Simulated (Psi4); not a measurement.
# MP2/def2-TZVP (core potential) run of ZrO2 (zirconia)

What is the energy change on altering one bond length of ZrO2 (zirconia) at MP2/def2-TZVP (core potential)? 

Program for the calculation: Psi4 1.11.

1 further run of the same task is left out (set aside as unsound or not needed).

## 1. Starting point

The species is ZrO2 (3 atoms), meant as a singlet with charge 0. As SMILES, `[O]=[Zr]=[O]`. Geometry: relaxed at PBE0-D4/def2-TZVP.

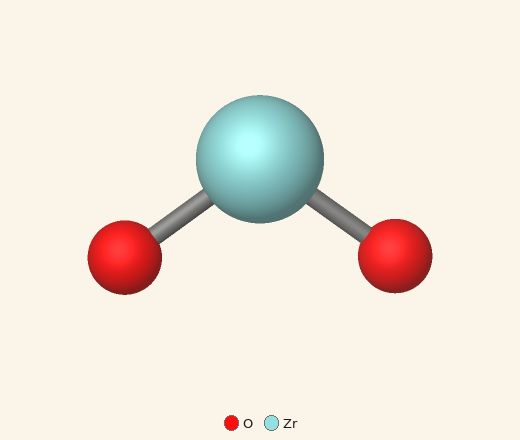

The structure, seen from a chosen angle (oxygen red, zirconium light teal).

## 2. The energy at MP2/def2-TZVP (core potential)

o2zr.xyz reads:

```xyz
3
O2Zr
O      0.654500     1.252500     0.388400
Zr     0.348500    -0.481700     0.351800
O     -1.003000    -0.770800    -0.740100
```

run_ase.py reads:

```python
import numpy as np
from ase.calculators.psi4 import Psi4
from ase.io import read

atoms = read('o2zr.xyz')
calc = Psi4(atoms=atoms, method='mp2', basis='def2-TZVP', memory='1600MB', num_threads=1, charge=0, multiplicity=1, label='o2zr')
calc.psi4.set_options({'puream': True, 'e_convergence': 1e-09, 'd_convergence': 1e-08, 'scf_type': 'pk', 'num_frozen_docc': 2, 'mp2_type': 'conv'})
atoms.calc = calc

print(f'energy: {atoms.get_potential_energy():.6f} eV')
```

On the command line:

```
$ python run_ase.py
```

o2zr.dat, shortened:

```text
[...]
    !!!  WARNING: ECP capability is in beta. Please check occupations closely.  !!!
[...]
  Running in c1 symmetry.
[...]
  Nuclear repulsion =   69.572827701783439
[...]
  Multiplicity = 1
[...]
  Nalpha       = 14
  Nbeta        = 14
[...]
    Number of basis functions: 102
[...]
   @RHF iter   1:  -195.73836914883194   -6.24462e-01   1.11408e-02 ADIIS/DIIS
[...]
   @RHF iter  15:  -196.32596880360703   -1.04592e-11   7.12470e-09 DIIS
[...]
    Orbital Energies [Eh]
    ---------------------
    Doubly Occupied:
       1A    -20.477820     2A    -20.477817     3A     -2.548538
       4A     -1.583697     5A     -1.562867     6A     -1.531887
       7A     -1.116879     8A     -1.095951     9A     -0.478691
      10A     -0.457115    11A     -0.431460    12A     -0.411277
      13A     -0.404741    14A     -0.383774
[...]
  @RHF Final Energy:  -196.32596880360703
   => Energetics <=
    Nuclear Repulsion Energy =             69.5728277017834387
    One-Electron Energy =                -425.8725639971452210
    Two-Electron Energy =                 159.9737674917547281
    Total Energy =                       -196.3259688036070258
[...]
 Multipole Moments:
 ------------------------------------------------------------------------------------
     Multipole            Electronic (a.u.)      Nuclear  (a.u.)        Total (a.u.)
 ------------------------------------------------------------------------------------
 L = 1.  Multiply by 2.5417464519 to convert [e a0] to [Debye]
 Dipole X            :         10.4265758           -8.5466382            1.8799375
 Dipole Y            :        -14.4117575           11.8132443           -2.5985132
 Dipole Z            :         10.5243153           -8.6267502            1.8975651
 Magnitude           :                                                    3.7265519
[...]
	SCS-MP2 Total Energy (a.u.)        :  -197.10274668655040
	SOS-MP2 Total Energy (a.u.)        :  -197.02263433832644
	SCSN-MP2 Total Energy (a.u.)       :  -196.74896200222955
[...]
	SOS-PI-MP2 Total Energy (a.u.)     :  -197.13874526077967
[...]
	MP2 Total Energy (a.u.)            :  -197.14686046054510
[...]
```

Standard output:

```text
energy: -5364.639323 eV
```

It took 7.2 s on 1 thread of Intel Xeon Platinum 8488C (Sapphire Rapids), shared host; peak memory 0.66 GiB.

## 3. The distorted shape, same level

calc.py reads:

```python
import psi4

psi4.set_memory('1600 MB')
psi4.set_num_threads(1)
psi4.core.set_output_file('psi4.out', False)

mol = psi4.geometry("""
O      1.32357174     2.85850178     0.74434611
Zr     0.65856955    -0.91028107     0.66480565
O     -1.89539530    -1.45660090    -1.39858630
units au
symmetry c1
no_reorient
no_com
""")

psi4.set_options({
    'basis': 'def2-TZVP',
    'puream': True,
    'e_convergence': 1e-09,
    'd_convergence': 1e-08,
    'scf_type': 'pk',
    'num_frozen_docc': 2,
    'mp2_type': 'conv',
})

E, wfn = psi4.energy("mp2", return_wfn=True)
print(f'mp2 energy: {E:.10f} Eh')
```

On the command line:

```
$ python calc.py
```

psi4.out, shortened:

```text
[...]
    !!!  WARNING: ECP capability is in beta. Please check occupations closely.  !!!
[...]
  Running in c1 symmetry.
[...]
  Nuclear repulsion =   64.966789149951666
[...]
  Multiplicity = 1
[...]
  Nalpha       = 14
  Nbeta        = 14
[...]
    Number of basis functions: 102
[...]
   @RHF iter   1:  -195.62298799947234   -7.46897e-01   1.13511e-02 ADIIS/DIIS
[...]
   @RHF iter  18:  -196.27957183247511   -1.02034e-11   7.01182e-09 DIIS
[...]
    Orbital Energies [Eh]
    ---------------------
    Doubly Occupied:
       1A    -20.516720     2A    -20.464901     3A     -2.593003
       4A     -1.616233     5A     -1.575531     6A     -1.570437
       7A     -1.141194     8A     -1.088711     9A     -0.479414
      10A     -0.466164    11A     -0.455582    12A     -0.387985
      13A     -0.358875    14A     -0.351868
[...]
  @RHF Final Energy:  -196.27957183247511
   => Energetics <=
    Nuclear Repulsion Energy =             64.9667891499516656
    One-Electron Energy =                -416.3594845244094245
    Two-Electron Energy =                 155.1131235419826169
    Total Energy =                       -196.2795718324751135
[...]
 Multipole Moments:
 ------------------------------------------------------------------------------------
     Multipole            Electronic (a.u.)      Nuclear  (a.u.)        Total (a.u.)
 ------------------------------------------------------------------------------------
 L = 1.  Multiply by 2.5417464519 to convert [e a0] to [Debye]
 Dipole X            :         -1.7609792            3.3282461            1.5672670
 Dipole Y            :         -3.7496279            0.2918342           -3.4577937
 Dipole Z            :         -0.9987805            2.7437463            1.7449657
 Magnitude           :                                                    4.1782255
[...]
	SCS-MP2 Total Energy (a.u.)        :  -197.07846301733790
	SOS-MP2 Total Energy (a.u.)        :  -196.99617034850323
	SCSN-MP2 Total Energy (a.u.)       :  -196.71407712392218
[...]
	SOS-PI-MP2 Total Energy (a.u.)     :  -197.11560343450790
[...]
	MP2 Total Energy (a.u.)            :  -197.12361526900256
[...]
```

The script printed:

```text
mp2 energy: -197.1236152690 Eh
```

It took 6.3 s on 1 thread of Intel Xeon Platinum 8488C (Sapphire Rapids), shared host; peak memory 0.65 GiB.

## 4. Summary of results

Level: MP2/def2-TZVP (core potential), 2 core orbitals frozen.

| quantity | value |
| --- | --- |
| first shape: total energy | -197.14686 Eh |
| first shape: HOMO energy (Hartree–Fock orbitals) | -10.44 eV |
| first shape: LUMO energy (Hartree–Fock orbitals) | -1.18 eV |
| first shape: HOMO–LUMO gap (Hartree–Fock orbitals) | 9.26 eV |
| first shape: correlation energy (2 core orbitals frozen) | -820.9 mEh |
| distorted shape: total energy | -197.12362 Eh |
| distorted shape: HOMO energy (Hartree–Fock orbitals) | -9.57 eV |
| distorted shape: LUMO energy (Hartree–Fock orbitals) | -1.58 eV |
| distorted shape: HOMO–LUMO gap (Hartree–Fock orbitals) | 7.99 eV |
| distorted shape: correlation energy (2 core orbitals frozen) | -844.0 mEh |
| energy change with the O1–Zr2 bond stretched from 1.761 to 2.026 Å | 0.633 eV |

**Reading.** With the O1–Zr2 bond stretched from 1.761 to 2.026 Å the energy rises by 0.63 eV (61.0 kJ/mol). The first shape isn't relaxed at this level, so the change isn't measured from a minimum.
